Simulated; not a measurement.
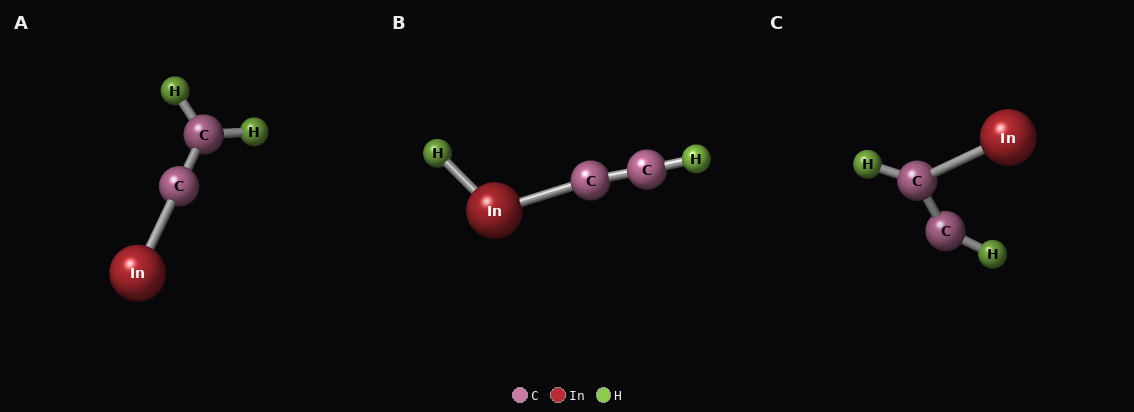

3 stationary structures of one formula. Charge 0, doublet. Geometries: PBE0-D4/def2-TZVP. Electronic energies: ωB97M-V/def2-TZVPP, without zero-point energy. No frequency run is at hand to confirm each as a minimum.

### Which structure is the most stable?

A is lowest; C lies 4.6 kcal/mol above it (Cs), B lies 13.7 kcal/mol above it.

Cost: 3 timed runs behind this (wB97M-V/def2-TZVPP; inputs of 5 atoms) took 10 to 12 s of wall time each, on 2 threads of Arm Neoverse V2. The hosts were shared, so the times are rough. The program was a development build.
